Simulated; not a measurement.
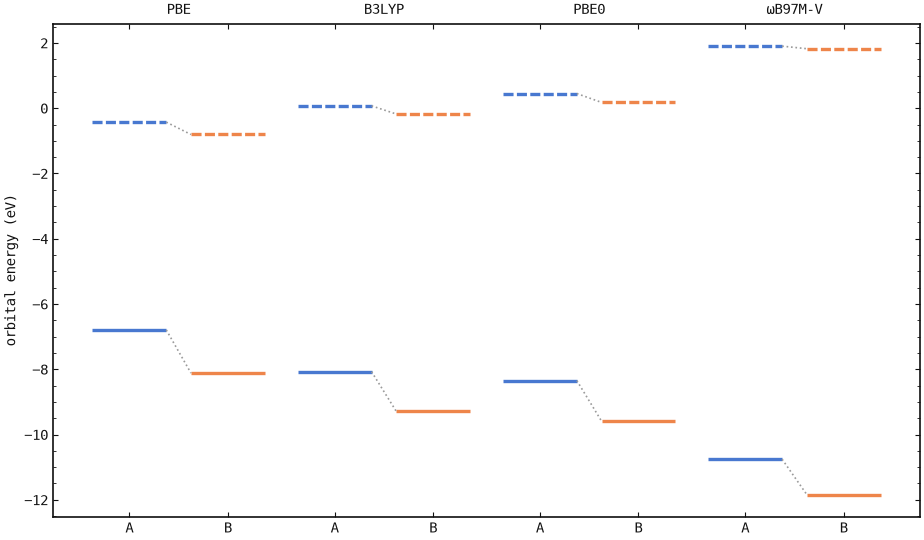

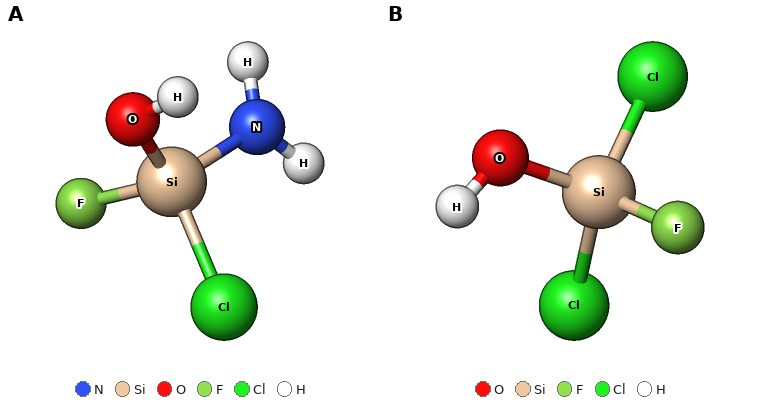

One change: A, SiNH₃OClF (SMILES N[Si@@](O)(F)Cl), becomes B, SiHOCl₂F (SMILES O[Si](F)(Cl)Cl). NH₂ on Si is replaced by Cl. HOMO (solid) and LUMO (dashed) computed in def2-TZVPP at PBE0-D4/def2-TZVP geometries, both minima by their frequencies, gas phase. Empty levels above zero depend strongly on the basis.

Q: What does the change do to HOMO and LUMO?

A: PBE: the HOMO falls by 1.32 eV, the LUMO falls by 0.38 eV, and the separation goes from 6.37 to 7.31 eV. B3LYP: the HOMO falls by 1.21 eV, the LUMO falls by 0.25 eV, and the separation goes from 8.15 to 9.11 eV. PBE0: the HOMO falls by 1.24 eV, the LUMO falls by 0.27 eV, and the separation goes from 8.80 to 9.77 eV. ωB97M-V: the HOMO falls by 1.08 eV, the LUMO falls by 0.08 eV, and the separation goes from 12.66 to 13.66 eV.

Q: Do the functionals agree on the effect?

A: They agree on the direction for both levels; the HOMO shift lies between −1.32 and −1.08 eV and the LUMO shift between −0.38 and −0.08 eV, while the separations themselves differ by up to 6.4 eV between functionals.
